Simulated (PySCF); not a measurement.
# GaNH4SO (SMILES [NH2][Ga]([OH])[SH]): MP2/6-311G(d,p)

Aim: the vertical ionisation energy of GaNH4SO at MP2/6-311G**, from 2 runs. 

Program for the calculation: PySCF 2.14.0.

## 1. Starting point

GaNH4SO: 8 atoms, total charge 0, spin state singlet. SMILES: `[NH2][Ga]([OH])[SH]`. The shape comes from GFN2-xTB, which is rough for such elements, and wasn't checked as a minimum. This is one conformer, not always the lowest.

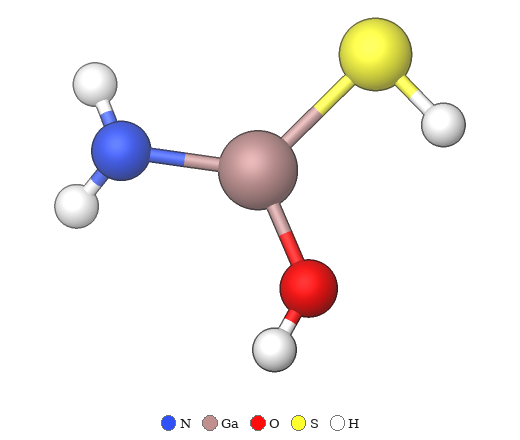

The structure, seen from a chosen angle (nitrogen blue, gallium pink, oxygen red, sulfur yellow, hydrogen white).

## 2. The energy at MP2/6-311G(d,p)

input.py

```python
from pyscf import gto, scf, mp

system = gto.Mole()
system.atom = '''
N      1.594220     0.114850     0.530180
Ga    -0.177570     0.124760     0.012410
O     -0.790140    -1.054370    -1.120300
S     -1.708970     1.631610     0.520490
H      2.084160    -0.770140     0.601990
H      1.869490     0.701930     1.308170
H     -0.319460    -1.761780    -1.553990
H     -2.551730     1.013130    -0.298940
'''
system.basis = '6-311g**'
system.verbose = 3
system.charge = 0
system.max_memory = 1860
system.build()

hf = scf.RHF(system)
hf.conv_tol = 1e-10
hf.kernel()
if not hf.converged:
    hf = hf.newton().run(hf.mo_coeff, hf.mo_occ)

pt = mp.MP2(hf, frozen=16).run()
etot = pt.e_tot
print('E(%s) = %.9f' % ('MP2', etot))
```

Started as:

```sh
OMP_NUM_THREADS=1 python input.py
```

The log of the run:

```text
converged SCF energy = -2452.51214902434
E(RMP2) = -2453.2628788446  E_corr = -0.750729820265668
E(SCS-RMP2) = -2453.23154463007  E_corr = -0.719395605727521
E(MP2) = -2453.262878845
```

Wall time 6.6 s (1 thread of Arm Neoverse V1, shared host); peak memory 0.51 GiB.

## 3. The doublet cation at the same level

input.xyz

```xyz
8

N      1.594220     0.114850     0.530180
Ga    -0.177570     0.124760     0.012410
O     -0.790140    -1.054370    -1.120300
S     -1.708970     1.631610     0.520490
H      2.084160    -0.770140     0.601990
H      1.869490     0.701930     1.308170
H     -0.319460    -1.761780    -1.553990
H     -2.551730     1.013130    -0.298940
```

calc.py

```python
from pyscf import gto, scf, mp

mol = gto.M(
    atom='input.xyz',
    spin=1,
    verbose=3,
    basis='6-311g**',
    charge=1,
    max_memory=1860,
)

hf = scf.UHF(mol)
hf.conv_tol = 1e-10
hf.kernel()
if not hf.converged:
    hf = hf.newton().run(hf.mo_coeff, hf.mo_occ)

pt = mp.MP2(hf, frozen=16).run()
e_final = pt.e_tot
print('Final energy', e_final)
```

Started as:

```sh
OMP_NUM_THREADS=1 python calc.py
```

The log of the run:

```text
converged SCF energy = -2452.19841894599  <S^2> = 0.75998567  2S+1 = 2.0099609
E(UMP2) = -2452.90394368161  E_corr = -0.70552473561857
E(SCS-UMP2) = -2452.87531879601  E_corr = -0.676899850019409
Final energy -2452.9039436816106
```

Wall time 15 s (1 thread of Arm Neoverse V1, shared host); peak memory 0.55 GiB.

## 4. Results

At MP2/6-311G**, 16 core orbitals frozen:

```
                                                                  quantity           value
                                             singlet GaNH4SO: total energy  -2453.26288 Eh
                     singlet GaNH4SO: dipole moment (Hartree–Fock density)          2.78 D
                      singlet GaNH4SO: HOMO energy (Hartree–Fock orbitals)       -10.25 eV
                      singlet GaNH4SO: LUMO energy (Hartree–Fock orbitals)         2.40 eV
                    singlet GaNH4SO: HOMO–LUMO gap (Hartree–Fock orbitals)        12.66 eV
             singlet GaNH4SO: correlation energy (16 core orbitals frozen)      -750.7 mEh
                                              doublet cation: total energy  -2452.90394 Eh
doublet cation: HOMO energy (Hartree–Fock orbitals) (highest over α and β)       -14.68 eV
 doublet cation: LUMO energy (Hartree–Fock orbitals) (lowest over α and β)        -6.71 eV
              doublet cation: correlation energy (16 core orbitals frozen)      -705.5 mEh
                         doublet cation: ⟨S²⟩ of the reference determinant           0.760
                        vertical ionisation energy (to the doublet cation)        9.767 eV
```

Removing an electron at fixed nuclei costs 9.77 eV (942 kJ/mol). Mulliken charges (singlet GaNH4SO) of the mean-field density run from -0.84 on N1 to +1.11 on Ga2. Mulliken charges (doublet cation) of the mean-field density run from -0.76 on O3 to +1.14 on Ga2.
